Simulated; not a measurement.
# TiAl/KMgF₃/TiAl, plane by plane

A film of KMgF₃ between TiAl on both sides, with empty space beyond the electrodes. The picture shows the structure after relaxing the atoms with PBE.

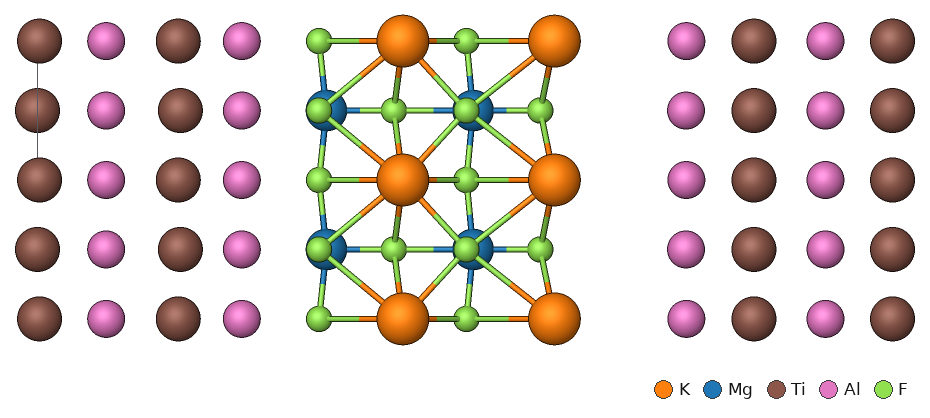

KMgF₃ has the perovskite structure here. Left to right the picture shows four planes of TiAl, four planes that hold K, Mg and F, and four planes of TiAl. From its first to its last plane the KMgF₃ film measures 6.49 Å. Next to it the electrodes' nearest planes stand 2.29 Å away on the left and 3.99 Å on the right. The film's planes are no longer flat: the atoms of one plane differ in height by up to 0.41 Å. To share one net in the plane, the materials are stretched (+) or compressed (−) along the interface: KMgF₃ by −1.5 %.

```
plane         atoms  distance to the next (Å)
    1          2 Ti                      1.94
    2          2 Al                      2.10
    3          2 Ti                      1.80
    4          2 Al                      2.29
    5  2 F and 1 Mg                      2.21
    6   1 F and 1 K                      2.02
    7  2 F and 1 Mg                      2.26
    8   1 F and 1 K                      3.99
    9          2 Al                      1.95
   10          2 Ti                      2.05
   11          2 Al                      1.92
   12          2 Ti
```

Measured cost: 6.1 s on 1 × NVIDIA GB200 with 8 threads of Arm Neoverse V2, shared host (relaxation of atoms, PBE, KMgTi4Al4F3, 26 atoms, k-mesh 6×6×1, cutoff 420 eV).
